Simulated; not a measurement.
# Si2Cl3: one candidate structure, part 2 of 3

Where does Si2Cl3 go from the start given, La2O3 type (P321, No. 150)?

DFT PBE, scalar-relativistic, plane waves, PAW. Earlier steps stand in the parts before.

## (3) A loose first relaxation

input.yaml reads:

```yaml
crystal:
  lattice:
    - [4.2169105996, 0.0, 0.0]
    - [-2.1084552998, 3.6519517047, 0.0]
    - [0.0, 0.0, 6.5667919607]
  atoms:
    - { symbol: Si, position: [0.3333333333, 0.6666666667, 0.25] }
    - { symbol: Si, position: [0.6666666667, 0.3333333333, 0.75] }
    - { symbol: Cl, position: [0.25, 0.25, 0.0] }
    - { symbol: Cl, position: [0.75, 0.0, 0.0] }
    - { symbol: Cl, position: [0.0, 0.75, 0.0] }
basis:
  ecutwfc: 420
kpoints:
  mp_grid: { grid: [6, 6, 4] }
hamiltonian:
  xc: pbe
scf:
  occupations: { method: gaussian, width: 0.1 }
  lower_state_search: "off"
output:
  forces: true
  stress: true
  eigenvalues: true
relax:
  adjacent_minimum: "off"
  f_tol: 0.04
  max_steps: 70
  cell: { stress_tol: 0.4 }
```

Run with:

```
$ dft run input.yaml --threads 1 --pin off --max-ram 2560MiB --backend cpu --events-out ev --progress --plain --runs-dir out
```

The log of the run:

```text
Warning: RAYON_NUM_THREADS=1 ignored (pool sized by the plan → 1); use --threads N
Engine: dft, x86_64-unknown-linux-gnu
Pseudopotentials: kind: paw
Pseudopotential: Si, paw, valence charge 4, recommended cutoff 420 eV (normal), Si.paw
Pseudopotential: Cl, paw, valence charge 7, recommended cutoff 420 eV (normal), Cl.paw
Functional definition: PBE
  parameter kappa = 0.804
  parameter beta = 0.06672455060314922
  exchange = pbe_x(kappa = kappa, mu = beta*pi^2/3)
  correlation = pbe_c(beta = beta)
Crystal: 5 atoms, lattice volume = 101.128 Å³
Basis set: ecut = 420 eV, 1947 PW (Γ), exchange–correlation on 60×60×90 points (8 copies of the dense FFT grid, shifted against one another)
Bands: 20, of which v1, the nominal top of the filled ones, is band 15 counted from 1 (14 counted from 0)
Symmetry: 6 space group operations
Space group: P321 (ITA 150), of the structure as read, at distance tolerance 4.7e-5 Å
k-points: 24 of 144 (time reversal used)
Non-local potential: Si, projectors of the file, l = 0: 2, l = 1: 2, l = 2: 2
Non-local potential: Cl, projectors of the file, l = 0: 2, l = 1: 2, l = 2: 2
PAW form: soft (Blöchl's): semilocal exchange-correlation on the pseudo side does not see the compensation charge
PAW one-centre angular grid: Si, 110 points (default); XC on 64 Gauss nodes
PAW one-centre angular grid: Cl, 110 points (default); XC on 64 Gauss nodes
Initial density: superposition of atomic densities (neutral atoms: chi_scale 0, normalization atom), corrected by the library's trained network
Initial wavefunctions: pseudopotential atomic-orbital guess
Functional: x = pbe(κ = 0.804, μ = 0.2195149727645171), c = pbe(β = 0.06672455060314922)
SCF iter   1: F=—  HF=-4492.070172 eV  |F-HF|=—  |Δ(HF+E_count)|=         —  Δρ=1.33e-2  dr2=1.32e-1  ethr=1.77e-3  ⟨swp⟩=9.0  Hψ=3265  notcnv=0
preconditioner: auto → LDOS  [metal: Δε(μ)=0.009 eV  Ē_g=9.409 eV  σ=0.100 eV  W_gap=0.05  n_scr=22 (ndim 8)  ℏωp=18.6 eV  f_vac=0.018  D(μ)=4.09/eV (n_scr^D=34)  β→1.0]
SCF iter   2: F=—  HF=-4492.042184 eV  |F-HF|=—  |Δ(HF+E_count)|=   2.80e-2  Δρ=5.31e-3  dr2=2.20e-2  ethr=4.57e-4  ⟨swp⟩=2.0  Hψ=1073  notcnv=0  defer=15
SCF iter   3: F=—  HF=-4492.038878 eV  |F-HF|=—  |Δ(HF+E_count)|=   3.31e-3  Δρ=1.28e-3  dr2=2.34e-3  ethr=7.59e-5  ⟨swp⟩=2.0  Hψ=782  notcnv=0  defer=15
SCF iter   4: F=—  HF=-4492.038913 eV  |F-HF|=—  |Δ(HF+E_count)|=   3.51e-5  Δρ=4.14e-4  dr2=2.86e-4  ethr=8.06e-6  ⟨swp⟩=2.1  Hψ=738  notcnv=0  defer=15
SCF iter   5: F=—  HF=-4492.038997 eV  |F-HF|=—  |Δ(HF+E_count)|=   8.47e-5  Δρ=1.25e-4  dr2=2.71e-5  ethr=9.86e-7  ⟨swp⟩=3.0  Hψ=793  notcnv=0  defer=15
SCF iter   6: F=—  HF=-4492.039005 eV  |F-HF|=—  |Δ(HF+E_count)|=   7.92e-6  Δρ=3.22e-5  dr2=1.74e-6  ethr=9.33e-8  ⟨swp⟩=2.0  Hψ=720  notcnv=0  defer=15
SCF iter   7: F=-4492.039006 eV  HF=-4492.039006 eV  |F-HF|=9.88e-8  |Δ(HF+E_count)|=   8.41e-7  Δρ=7.49e-6  dr2=6.32e-8  ethr=3.45e-10  ⟨swp⟩=7.2  Hψ=2634  notcnv=0
SCF 1 converged in 7 iterations: F = -4492.039006 eV  dr2 = 6.32e-8
relax step   1: F+E_penalty+E_count = -4492.03900622 eV  Δ(F+E_penalty+E_count) = +0.000e0 eV  max|allowed force component| = 1.896e1 eV/Å  Δτ_max = 0.0000 Å  P = +50.339 GPa  Ω = 101.128 Å³  (7 SCF iters, dr2 threshold 1.00e-7 eV, accepted)
Crystal: 5 atoms, lattice volume = 111.213 Å³
Basis set: ecut = 420 eV, 2199 PW (Γ), exchange–correlation on 60×60×90 points (8 copies of the dense FFT grid, shifted against one another)
Initial density: handed on by an earlier stage of this run
Initial wavefunctions: those handed on with the density
SCF iter   1: F=—  HF=-4500.393528 eV  |F-HF|=—  |Δ(HF+E_count)|=         —  Δρ=2.85e-2  dr2=2.57e0  ethr=3.10e-3  ⟨swp⟩=7.0  Hψ=2745  notcnv=0
preconditioner: auto → LDOS  [metal: Δε(μ)=0.020 eV  Ē_g=8.682 eV  σ=0.100 eV  W_gap=0.11  n_scr=22 (ndim 8)  ℏωp=17.5 eV  f_vac=0.015  D(μ)=4.00/eV (n_scr^D=34)  β→1.0]
SCF iter   2: F=—  HF=-4499.954112 eV  |F-HF|=—  |Δ(HF+E_count)|=   4.39e-1  Δρ=1.15e-2  dr2=1.42e-1  ethr=3.10e-3  ⟨swp⟩=2.5  Hψ=1059  notcnv=0  defer=15
SCF iter   3: F=—  HF=-4499.950303 eV  |F-HF|=—  |Δ(HF+E_count)|=   3.81e-3  Δρ=5.75e-3  dr2=7.47e-2  ethr=4.90e-4  ⟨swp⟩=2.0  Hψ=933  notcnv=0  defer=15
SCF iter   4: F=—  HF=-4499.938148 eV  |F-HF|=—  |Δ(HF+E_count)|=   1.22e-2  Δρ=2.46e-3  dr2=1.42e-2  ethr=2.58e-4  ⟨swp⟩=2.0  Hψ=709  notcnv=0  defer=15
SCF iter   5: F=—  HF=-4499.936981 eV  |F-HF|=—  |Δ(HF+E_count)|=   1.17e-3  Δρ=4.70e-4  dr2=5.00e-4  ethr=4.89e-5  ⟨swp⟩=2.0  Hψ=727  notcnv=0  defer=15
SCF iter   6: F=—  HF=-4499.937132 eV  |F-HF|=—  |Δ(HF+E_count)|=   1.51e-4  Δρ=1.11e-4  dr2=1.74e-5  ethr=1.72e-6  ⟨swp⟩=2.6  Hψ=764  notcnv=0  defer=15
SCF iter   7: F=—  HF=-4499.937150 eV  |F-HF|=—  |Δ(HF+E_count)|=   1.75e-5  Δρ=2.19e-5  dr2=1.54e-6  ethr=6.00e-8  ⟨swp⟩=2.0  Hψ=741  notcnv=0  defer=15
SCF iter   8: F=-4499.937151 eV  HF=-4499.937151 eV  |F-HF|=4.84e-8  |Δ(HF+E_count)|=   9.04e-7  Δρ=6.31e-6  dr2=6.72e-8  ethr=1.72e-9  ⟨swp⟩=9.2  Hψ=2477  notcnv=0
SCF 2 converged in 8 iterations: F = -4499.937151 eV  dr2 = 6.72e-8
relax step   2: F+E_penalty+E_count = -4499.93715082 eV  Δ(F+E_penalty+E_count) = -7.898e0 eV  max|allowed force component| = 9.495e0 eV/Å  Δτ_max = 0.0987 Å  P = +30.902 GPa  Ω = 111.213 Å³  energy of the carried Pulay correction = -6.595e-4 eV  (8 SCF iters, dr2 threshold 5.00e-7 eV, accepted)
Crystal: 5 atoms, lattice volume = 121.157 Å³
Basis set: ecut = 420 eV, 2379 PW (Γ), exchange–correlation on 60×60×90 points (8 copies of the dense FFT grid, shifted against one another)
SCF iter   1: F=—  HF=-4504.698133 eV  |F-HF|=—  |Δ(HF+E_count)|=         —  Δρ=1.81e-2  dr2=1.16e0  ethr=3.10e-3  ⟨swp⟩=6.8  Hψ=2735  notcnv=0
preconditioner: auto → LDOS  [metal: Δε(μ)=0.031 eV  Ē_g=7.525 eV  σ=0.100 eV  W_gap=0.17  n_scr=22 (ndim 8)  ℏωp=16.2 eV  f_vac=0.025  D(μ)=3.24/eV (n_scr^D=22)  β→1.0]
SCF iter   2: F=—  HF=-4504.440396 eV  |F-HF|=—  |Δ(HF+E_count)|=   2.58e-1  Δρ=9.90e-3  dr2=1.41e-1  ethr=3.10e-3  ⟨swp⟩=2.3  Hψ=1021  notcnv=0  defer=9
SCF iter   3: F=—  HF=-4504.426551 eV  |F-HF|=—  |Δ(HF+E_count)|=   1.38e-2  Δρ=5.06e-3  dr2=6.38e-2  ethr=4.88e-4  ⟨swp⟩=2.0  Hψ=922  notcnv=0  defer=9
SCF iter   4: F=—  HF=-4504.411751 eV  |F-HF|=—  |Δ(HF+E_count)|=   1.48e-2  Δρ=1.81e-3  dr2=9.18e-3  ethr=2.20e-4  ⟨swp⟩=2.0  Hψ=683  notcnv=0  defer=9
SCF iter   5: F=—  HF=-4504.410502 eV  |F-HF|=—  |Δ(HF+E_count)|=   1.25e-3  Δρ=2.90e-4  dr2=1.91e-4  ethr=3.16e-5  ⟨swp⟩=2.2  Hψ=755  notcnv=0  defer=9
SCF iter   6: F=—  HF=-4504.410516 eV  |F-HF|=—  |Δ(HF+E_count)|=   1.37e-5  Δρ=8.51e-5  dr2=1.80e-5  ethr=6.57e-7  ⟨swp⟩=2.1  Hψ=754  notcnv=0  defer=9
SCF iter   7: F=—  HF=-4504.410528 eV  |F-HF|=—  |Δ(HF+E_count)|=   1.23e-5  Δρ=2.51e-5  dr2=3.20e-6  ethr=6.21e-8  ⟨swp⟩=2.2  Hψ=730  notcnv=0  defer=9
SCF iter   8: F=-4504.410528 eV  HF=-4504.410529 eV  |F-HF|=1.56e-7  |Δ(HF+E_count)|=   3.16e-7  Δρ=9.88e-6  dr2=2.93e-7  ethr=1.72e-9  ⟨swp⟩=6.2  Hψ=2556  notcnv=0
SCF 3 converged in 8 iterations: F = -4504.410528 eV  dr2 = 2.93e-7
relax step   3: F+E_penalty+E_count = -4504.41052847 eV  Δ(F+E_penalty+E_count) = -4.473e0 eV  max|allowed force component| = 4.297e0 eV/Å  Δτ_max = 0.0860 Å  P = +19.531 GPa  Ω = 121.157 Å³  energy of the carried Pulay correction = -1.252e-3 eV  (8 SCF iters, dr2 threshold 5.00e-7 eV, accepted)
[... from here on, the SCF cycles and remarks between the steps are left out ...]
relax step   4: F+E_penalty+E_count = -4506.90045955 eV  Δ(F+E_penalty+E_count) = -2.490e0 eV  max|allowed force component| = 1.761e0 eV/Å  Δτ_max = 0.0549 Å  P = +12.891 GPa  Ω = 130.291 Å³  energy of the carried Pulay correction = -1.751e-3 eV  (7 SCF iters, dr2 threshold 5.00e-7 eV, accepted)
relax step   5: F+E_penalty+E_count = -4508.34797447 eV  Δ(F+E_penalty+E_count) = -1.448e0 eV  max|allowed force component| = 6.805e-1 eV/Å  Δτ_max = 0.0465 Å  P = +8.486 GPa  Ω = 139.496 Å³  energy of the carried Pulay correction = -2.217e-3 eV  (7 SCF iters, dr2 threshold 5.00e-7 eV, accepted)
relax step   6: F+E_penalty+E_count = -4509.20346700 eV  Δ(F+E_penalty+E_count) = -8.555e-1 eV  max|allowed force component| = 3.266e-1 eV/Å  Δτ_max = 0.0204 Å  P = +4.982 GPa  Ω = 148.686 Å³  energy of the carried Pulay correction = -2.648e-3 eV  (7 SCF iters, dr2 threshold 5.00e-7 eV, accepted)
relax step   7: F+E_penalty+E_count = -4509.71060096 eV  Δ(F+E_penalty+E_count) = -5.071e-1 eV  max|allowed force component| = 1.742e-1 eV/Å  Δτ_max = 0.0179 Å  P = +2.497 GPa  Ω = 156.481 Å³  energy of the carried Pulay correction = -2.991e-3 eV  (7 SCF iters, dr2 threshold 5.00e-7 eV, accepted)
relax step   8: F+E_penalty+E_count = -4509.99498766 eV  Δ(F+E_penalty+E_count) = -2.844e-1 eV  max|allowed force component| = 1.097e-1 eV/Å  Δτ_max = 0.0369 Å  P = +0.747 GPa  Ω = 159.153 Å³  energy of the carried Pulay correction = -3.104e-3 eV  (7 SCF iters, dr2 threshold 5.00e-7 eV, accepted)
relax step   9: F+E_penalty+E_count = -4510.09891959 eV  Δ(F+E_penalty+E_count) = -1.039e-1 eV  max|allowed force component| = 1.486e-1 eV/Å  Δτ_max = 0.0623 Å  P = +0.067 GPa  Ω = 155.933 Å³  energy of the carried Pulay correction = -2.968e-3 eV  (7 SCF iters, dr2 threshold 5.00e-7 eV, accepted)
relax step  10: F+E_penalty+E_count = -4510.16551475 eV  Δ(F+E_penalty+E_count) = -6.660e-2 eV  max|allowed force component| = 2.490e-1 eV/Å  Δτ_max = 0.0854 Å  P = -0.169 GPa  Ω = 149.614 Å³  energy of the carried Pulay correction = -2.690e-3 eV  (6 SCF iters, dr2 threshold 5.00e-7 eV, accepted)
relax step  11: F+E_penalty+E_count = -4510.22163027 eV  Δ(F+E_penalty+E_count) = -5.612e-2 eV  max|allowed force component| = 2.802e-1 eV/Å  Δτ_max = 0.1235 Å  P = -0.130 GPa  Ω = 140.923 Å³  energy of the carried Pulay correction = -2.286e-3 eV  (6 SCF iters, dr2 threshold 5.00e-7 eV, accepted)
relax step  12: F+E_penalty+E_count = -4510.25489028 eV  Δ(F+E_penalty+E_count) = -3.326e-2 eV  max|allowed force component| = 8.533e-2 eV/Å  Δτ_max = 0.1063 Å  P = -0.296 GPa  Ω = 135.023 Å³  energy of the carried Pulay correction = -1.995e-3 eV  (6 SCF iters, dr2 threshold 5.00e-7 eV, accepted)
relax step  13: F+E_penalty+E_count = -4510.26557647 eV  Δ(F+E_penalty+E_count) = -1.069e-2 eV  max|allowed force component| = 6.463e-2 eV/Å  Δτ_max = 0.0893 Å  P = +0.119 GPa  Ω = 128.735 Å³  energy of the carried Pulay correction = -1.669e-3 eV  (6 SCF iters, dr2 threshold 4.55e-7 eV, accepted)
relax step  14: F+E_penalty+E_count = -4510.26634742 eV  Δ(F+E_penalty+E_count) = -7.709e-4 eV  max|allowed force component| = 4.282e-3 eV/Å  Δτ_max = 0.0077 Å  P = -0.009 GPa  Ω = 128.976 Å³  energy of the carried Pulay correction = -1.682e-3 eV  (5 SCF iters, dr2 threshold 2.61e-7 eV, accepted)
relax step  15: F+E_penalty+E_count = -4510.45882238 eV  Δ(F+E_penalty+E_count) = -1.925e-1 eV  max|allowed force component| = 1.597e-2 eV/Å  Δτ_max = 0.0000 Å  P = +1.101 GPa  Ω = 128.976 Å³  stress off target by 1.64e0 GPa  SCF on the basis re-selected at this cell (its energy is not comparable with the rows above)  (7 SCF iters)
relax step  16: F+E_penalty+E_count = -4510.50263196 eV  Δ(F+E_penalty+E_count) = -4.381e-2 eV  max|allowed force component| = 1.788e-2 eV/Å  Δτ_max = 0.0495 Å  P = +0.305 GPa  Ω = 136.230 Å³  energy of the carried Pulay correction = -3.656e-4 eV  (6 SCF iters, dr2 threshold 5.00e-7 eV, accepted)
relax step  17: F+E_penalty+E_count = -4510.50918518 eV  Δ(F+E_penalty+E_count) = -6.553e-3 eV  max|allowed force component| = 1.365e-2 eV/Å  Δτ_max = 0.0273 Å  P = +0.061 GPa  Ω = 139.998 Å³  energy of the carried Pulay correction = -6.493e-4 eV  (6 SCF iters, dr2 threshold 5.00e-7 eV, accepted)
iter 1 solved again at ethr=2.77e-7 eV; its pass at ethr=3.10e-3 eV (dr2=8.04e-5 eV) is discarded
SCF iter   1: F=—  HF=-4510.509907 eV  |F-HF|=—  |Δ(HF+E_count)|=         —  Δρ=4.56e-5  dr2=2.99e-7  ethr=2.77e-7  ⟨swp⟩=3.1  Hψ=4126  notcnv=0
preconditioner: auto → LDOS  [metal: Δε(μ)=0.032 eV  Ē_g=7.179 eV  σ=0.100 eV  W_gap=0.18  n_scr=20 (ndim 8)  ℏωp=15.1 eV  f_vac=0.063  D(μ)=4.80/eV (n_scr^D=32)  β→1.0]
SCF iter   2: F=—  HF=-4510.509909 eV  |F-HF|=—  |Δ(HF+E_count)|=   2.47e-6  Δρ=3.06e-6  dr2=1.11e-8  ethr=1.03e-9  ⟨swp⟩=2.0  Hψ=841  notcnv=0
SCF iter   3: F=—  HF=-4510.509909 eV  |F-HF|=—  |Δ(HF+E_count)|=   7.45e-9  Δρ=1.39e-6  dr2=5.24e-9  ethr=1.10e-11  ⟨swp⟩=7.2  Hψ=2350  notcnv=0
SCF iter   4: F=-4510.509909 eV  HF=-4510.509909 eV  |F-HF|=4.08e-10  |Δ(HF+E_count)|=  7.09e-10  Δρ=7.47e-7  dr2=1.16e-9  ethr=1.10e-11  ⟨swp⟩=4.0  Hψ=1613  notcnv=0
SCF 18 converged in 4 iterations: F = -4510.509909 eV  dr2 = 1.16e-9
relax step  18: F+E_penalty+E_count = -4510.50990914 eV  Δ(F+E_penalty+E_count) = -7.240e-4 eV  max|allowed force component| = 1.371e-2 eV/Å  Δτ_max = 0.0000 Å  P = +0.062 GPa  Ω = 139.998 Å³  stress off target by 9.53e-2 GPa  SCF on the basis re-selected at this cell (its energy is not comparable with the rows above)  (4 SCF iters)
basis re-selected at this cell: Δ(F+E_penalty+E_count) = -7.240e-4 eV, ΔP = +0.001 GPa vs the last step (what re-selecting the basis moved, of the pressure what is left beyond the Pulay correction that the steps carried, after the strain that the cell walked since its last selection, with what the two solves' SCF thresholds leave and, on support functions, any second-order correction that the steps lacked; it is no measure of the basis error at this ecutwfc). This SCF's stress stands 9.53e-2 GPa from its target on what of the cell is left free (relax.cell.stress_tol is 4.00e-1 GPa) and its largest allowed force component is 1.37e-2 eV/Å (relax.f_tol is 4.00e-2 eV/Å): within both
SCF converged after 4 iterations
Free energy (F): -4510.509909 eV
Harris-Foulkes:  -4510.509909 eV  (|F-HF|=4.08e-10)
Internal energy: -4510.485933 eV  (E = F + TS)
E sigma→0 (E₀):  -4510.497921 eV
Entropy (-TS):   -0.023976 eV (-4.795 meV/atom)
Fermi energy:    4.237652 eV
--- Per-component energies (eV) ---
  E_band       = -107.205181
  E_kinetic    = 553.779304
  E_local      = -1024.348894  (includes V_loc(G=0)·N_el)
  E_nonlocal   = 138.224106
  E_hartree    = 335.486004
  E_xc         = -427.551871
  E_vxc        = -453.465810  (∫ρ·V_xc dr)
  E_paw        = -3000.186281  (= ΣΔE_a)
  E_vpaw       = 7.634072  (= ΣTr[D̂ρ^β])
  E_aug_tail   = 0.000288  (compensation charges beyond the density's cutoff)
  E_ewald      = -1085.888588
  E_smearing   = -0.023976  (= −TS)
  E_closure    = 0.000000  (closes the sum)
  Σ components = -4510.509909   (vs F -4510.509909, Δ=0.00e0)
--- Forces (eV/Å), atoms counted from 1 ---
  atom   1  Si     0.00000000    -0.00000000    -0.00668860
  atom   2  Si     0.00000000     0.00000000     0.00668860
  atom   3  Cl     0.00685282     0.01186943     0.00000000
  atom   4  Cl    -0.01370564     0.00000000     0.00000000
  atom   5  Cl     0.00685282    -0.01186943    -0.00000000
  max |Σ_I F_I| component: 2.64e-16 eV/Å
--- Stress (GPa, compression-positive) ---
        0.095300       0.000000      -0.000000
        0.000000       0.095300      -0.000000
        0.000000      -0.000000      -0.004000
  P = ⅓ Tr σ = 0.0622 GPa (0.622 kbar)
--- Band table (eV; the first three rows and the last of 24) ---
  k-point 0: bands = ["-13.6787", "-12.6983", "-12.6983", "-5.9047", "-3.3248", "-2.8175", "-2.8175", "-1.2189", "-0.9079", "-0.9079", "-0.4623", "0.4192", "0.4192", "1.7315", "4.5070", "4.5070", "4.6890", "6.2187", "6.2187", "7.5289"]
  k-point 1: bands = ["-13.6473", "-12.6846", "-12.6842", "-6.0353", "-3.2142", "-2.8646", "-2.7969", "-1.7414", "-1.1079", "-0.9809", "-0.0084", "0.3699", "0.4084", "1.4699", "4.0990", "4.5662", "5.4276", "6.0001", "6.9569", "7.3899"]
  k-point 2: bands = ["-13.6152", "-12.6704", "-12.6704", "-6.1773", "-2.9107", "-2.8586", "-2.8586", "-2.2038", "-1.1477", "-1.1477", "-0.1757", "0.3750", "0.3750", "1.8145", "3.9539", "3.9539", "5.5478", "7.2085", "7.4547", "7.4547"]
  k-point 23: bands = ["-13.1176", "-13.1176", "-12.8273", "-5.1130", "-5.1130", "-2.6021", "-1.7427", "-1.7427", "-1.6458", "-0.3806", "-0.3806", "-0.2066", "0.9704", "0.9704", "5.0985", "5.0985", "5.1665", "5.6354", "6.8744", "6.8744"]
--- Relaxed structure (16 steps of the walk, 16 accepted, 2 SCFs on fresh bases) ---
  F+E_penalty+E_count = -4510.50990914 eV   max|allowed force component| = 1.371e-2 eV/Å   (the final SCF, on the basis selected at the relaxed cell)
  cell:  # Å, volume = 139.9984 Å³
    - [5.949411939218629, 1.541355274634081e-33, -5.748529484139033e-17]
    - [-2.9747059696093143, 5.152341876941773, 4.311397113104276e-17]
    - [-8.951908348753283e-17, 2.5841933474567854e-17, 4.567141323532731]
  atoms:
    - { symbol: Si, position: [0.3333333333333333, 0.6666666666666667, 0.30136006933933485] }
    - { symbol: Si, position: [0.6666666666666667, 0.3333333333333333, 0.6986399306606652] }
    - { symbol: Cl, position: [0.34187618016812493, 0.34187618016812493, -2.3135443924319942e-18] }
    - { symbol: Cl, position: [0.6581238198318754, 8.550228779646578e-19, 7.140849190990185e-18] }
    - { symbol: Cl, position: [-5.551115123125783e-17, 0.6581238198318753, -6.095301825800865e-18] }
```

It took 47 s on 1 thread of Intel Xeon 6975P-C (Granite Rapids), shared host; peak memory 0.41 GiB.

Step by step:

```
step  E - E(step 1) (eV/cell)  largest force component (eV/Å)  pressure (GPa)  volume (Å³)
   1                   0.0000                         18.9592           50.34       101.13
   2                  -7.8981                          9.4946           30.90       111.21
   3                 -12.3715                          4.2971           19.53       121.16
   4                 -14.8615                          1.7605           12.89       130.29
   5                 -16.3090                          0.6805            8.49       139.50
   6                 -17.1645                          0.3266            4.98       148.69
   7                 -17.6716                          0.1742            2.50       156.48
   8                 -17.9560                          0.1097            0.75       159.15
   9                 -18.0599                          0.1486            0.07       155.93
  10                 -18.1265                          0.2490           -0.17       149.61
  11                 -18.1826                          0.2802           -0.13       140.92
  12                 -18.2159                          0.0853           -0.30       135.02
  13                 -18.2266                          0.0646            0.12       128.74
  14                 -18.2273                          0.0043           -0.01       128.98
  15                 -18.4198                          0.0160            1.10       128.98
  16                 -18.4636                          0.0179            0.31       136.23
  17                 -18.4702                          0.0136            0.06       140.00
  18                 -18.4709                          0.0137            0.06       140.00
```

Step 1 is the start. Steps 15, 18 each repeat the geometry before them on a plane-wave basis chosen anew, so the energy can jump there without any move.

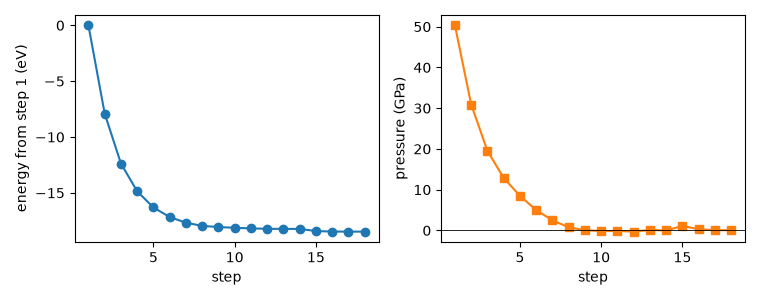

Energy and pressure along the relaxation.

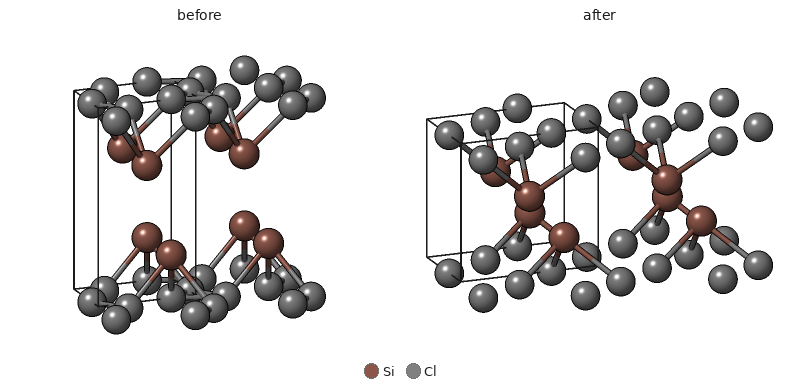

Before and after, at one scale.

|  | before | after | change |
| --- | --- | --- | --- |
| a (Å) | 4.217 | 5.949 | +41.1 % |
| b (Å) | 4.217 | 5.949 | +41.1 % |
| c (Å) | 6.567 | 4.567 | -30.5 % |
| volume (Å³/atom) | 20.23 | 28.00 | +38.4 % |
| shortest distance (Å) | 1.826 | 2.394 | +31.1 % |
| space group (0.01 Å) | P321 | P321 | same |

The end holds layers, chains or molecules that no bond joins, and this functional has no dispersion term, so the space between them comes out too large.

Forces and stress were held to the start's 6 operations: a distortion of lower symmetry was not tested.

(Part 2 of 3 ends here.)
